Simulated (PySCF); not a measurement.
## C₅H₁₆OPSi₂ (charge +1): NMR shielding calculation

System: C₅H₁₆OPSi₂, charge +1.
Method: GIAO KT3/6-31G* NMR shielding, non-relativistic, gas phase (PySCF 2.14.0).

The geometry comes from this level: GFN2-xTB. Figures and captions count atoms from 1; the log counts them from 0 in places.

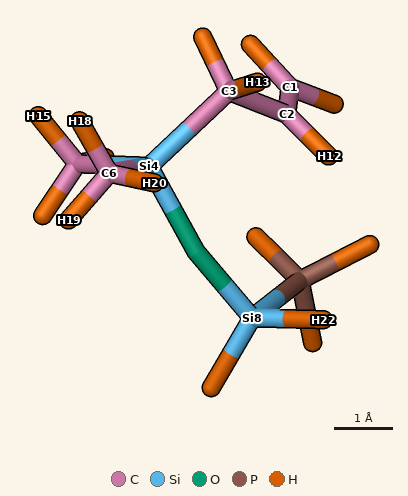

*The structure (stick view, seen at a tilt; atoms are numbered from 1 in the order of the input).*

Bond lengths as drawn: C–C 1.32 to 1.49 Å, C–H 1.08 to 1.09 Å, C–Si 1.89 to 1.92 Å, H–P 1.37 to 1.38 Å, H–Si 1.45 to 1.46 Å, O–Si 1.57 to 1.71 Å and P–Si 2.38 Å.

## Input file
```
{"job": {"xc": "KT3", "basis": "6-31G*", "kind": "nmr", "pop": false}, "charge": 1, "multiplicity": 1}
C      2.073729     1.636796    -0.493907
C      1.478939     0.568594    -0.999966
C      1.577832    -0.807031    -0.438133
Si     0.019408    -1.313698     0.562456
C     -0.023588    -0.502327     2.275445
C     -0.405268    -3.152937     0.472148
O     -1.257380    -0.535690    -0.274181
Si    -2.165180     0.399242    -1.147968
P     -1.152053     2.549706    -0.963329
H      2.714082     1.566788     0.369103
H      2.001511     2.612080    -0.949049
H      0.867551     0.655820    -1.894597
H      1.729128    -1.513021    -1.255030
H      2.449285    -0.873343     0.211706
H      0.658094    -1.002658     2.955847
H     -1.014979    -0.553913     2.716701
H      0.268581     0.544545     2.237846
H      0.362887    -3.753170     0.949402
H     -1.343433    -3.365245     0.976814
H     -0.500173    -3.498380    -0.553961
H     -3.449402     0.660169    -0.516281
H     -2.044419     0.181698    -2.582394
H     -2.088709     3.564311    -0.973036
H     -0.466085     2.904452     0.173636
H     -0.301293     3.051356    -1.920129
```

The first line tells a small driver script what to run in PySCF; the rest is the geometry in Å.

Machine: 1 CPU thread, shared host.

Run as:
```bash
OMP_NUM_THREADS=1 python <driver script> task.json out
```

## Output
```
coarse grid: 21312 points
cycle   1  E = -1206.8251931989  dE =  8.742e-01  |g| = 1.067e+00  |ddm| = 4.405e+00
cycle   2  E = -1205.3427900600  dE =  1.482e+00  |g| = 2.648e+00  |ddm| = 4.377e+00
cycle   3  E = -1207.0339250283  dE = -1.691e+00  |g| = 4.508e-01  |ddm| = 3.900e+00
cycle   4  E = -1207.0840623585  dE = -5.014e-02  |g| = 1.734e-01  |ddm| = 6.797e-01
cycle   5  E = -1207.0899991484  dE = -5.937e-03  |g| = 7.054e-02  |ddm| = 2.136e-01
cycle   6  E = -1207.0913351917  dE = -1.336e-03  |g| = 2.510e-02  |ddm| = 9.043e-02
cycle   7  E = -1207.0915185387  dE = -1.833e-04  |g| = 6.063e-03  |ddm| = 3.208e-02
cycle   8  E = -1207.0915276387  dE = -9.100e-06  |g| = 9.882e-04  |ddm| = 7.122e-03
final grid: 188984 points
cycle   9  E = -1206.9034166063  dE = -6.008e-05  |g| = 1.889e-02  |ddm| = 4.349e-02
cycle  10  E = -1206.9031504135  dE =  2.662e-04  |g| = 4.105e-02  |ddm| = 5.077e-02
cycle  11  E = -1206.9034842333  dE = -3.338e-04  |g| = 1.910e-03  |ddm| = 3.748e-02
cycle  12  E = -1206.9034854077  dE = -1.174e-06  |g| = 5.345e-04  |ddm| = 3.198e-03
cycle  13  E = -1206.9034854755  dE = -6.787e-08  |g| = 2.364e-04  |ddm| = 7.243e-04
cycle  14  E = -1206.9034854917  dE = -1.615e-08  |g| = 3.225e-05  |ddm| = 2.550e-04
cycle  15  E = -1206.9034854920  dE = -2.751e-10  |g| = 1.237e-05  |ddm| = 4.998e-05
```

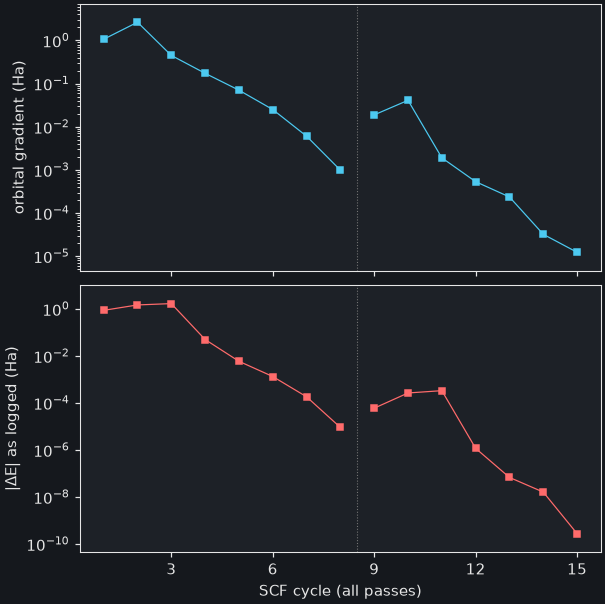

*Convergence of the self-consistent field: orbital gradient and size of the energy change against the SCF cycle. The dotted line marks the change from a coarse to the final integration grid.*

The first 8 cycles use a coarse grid, the final grid takes over at cycle 9, and the field converges after 15 cycles in all.

```
converged SCF energy = -1206.9034854920

GIAO shielding tensors (ppm)
atom      isotropic    diamagn.    paramagn.     s11        s22        s33       span
  0 C       85.969     260.285    -174.316     -0.751     92.790    165.868    166.619
  1 C       75.432     258.651    -183.219    -18.705     78.423    166.576    185.281
  2 C      166.873     254.141     -87.268    147.286    168.572    184.760     37.473
  3 Si     365.623     882.742    -517.120    339.785    373.052    384.031     44.247
  4 C      192.634     255.209     -62.575    181.034    194.701    202.167     21.132
  5 C      190.729     251.958     -61.229    181.460    189.066    201.662     20.202
  6 O      271.160     401.928    -130.768    216.432    261.430    335.618    119.186
  7 Si     436.975     882.151    -445.176    380.169    418.050    512.707    132.538
  8 P      541.479     971.868    -430.389    525.303    543.986    555.148     29.845
  9 H       26.985      33.684      -6.699     23.953     25.989     31.012      7.059
 10 H       27.438      33.144      -5.706     24.063     27.256     30.995      6.932
 11 H       26.666      36.435      -9.769     23.863     27.817     28.319      4.455
 12 H       30.339      31.675      -1.336     26.547     29.226     35.244      8.698
 13 H       30.512      32.830      -2.318     27.152     29.310     35.075      7.923
 14 H       32.208      30.903       1.304     28.123     28.877     39.622     11.499
 15 H       32.042      31.833       0.209     28.185     29.686     38.253     10.068
 16 H       31.991      35.426      -3.436     27.565     31.393     37.013      9.448
 17 H       32.075      28.765       3.310     27.885     29.345     38.996     11.111
 18 H       31.784      29.238       2.546     27.545     29.697     38.111     10.567
 19 H       31.901      30.212       1.689     27.541     30.160     38.002     10.461
 20 H       26.057      29.036      -2.978     22.027     24.101     32.043     10.016
 21 H       26.016      29.740      -3.724     22.640     24.004     31.404      8.763
 22 H       28.530      28.752      -0.222     24.187     24.556     36.847     12.660
 23 H       27.904      33.537      -5.633     23.185     27.110     33.417     10.231
 24 H       28.248      31.483      -3.235     23.712     26.611     34.420     10.707
```

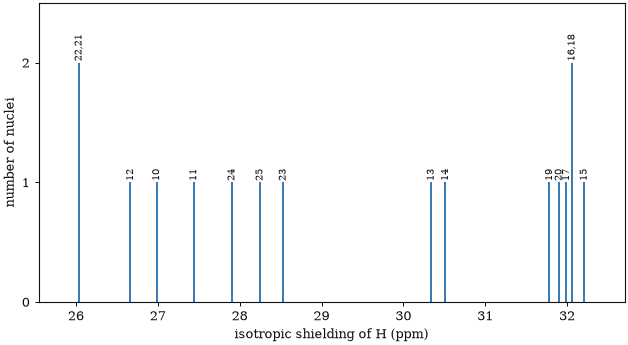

*Isotropic shieldings of the hydrogen nuclei in this fixed geometry, labelled by atom number; shielding grows to the right, so chemical shift grows to the left.*

The least shielded is H22 (26.0 ppm), the most shielded H15 (32.2 ppm).

## Summary

```csv
quantity,value
outcome,converged
total energy,−1206.903485 hartree
HOMO,−9.43 eV
LUMO,−5.97 eV
"isotropic shielding, C",75.4 to 192.6 ppm
"isotropic shielding, Si",365.6 to 437.0 ppm
"isotropic shielding, O",271.2 ppm
"isotropic shielding, P",541.5 ppm
"isotropic shielding, H",26.0 to 32.2 ppm
wall time,58 s
peak memory,0.84 GiB
```

Hardware used: one thread of AMD EPYC 7B13. The machine was shared with other jobs.
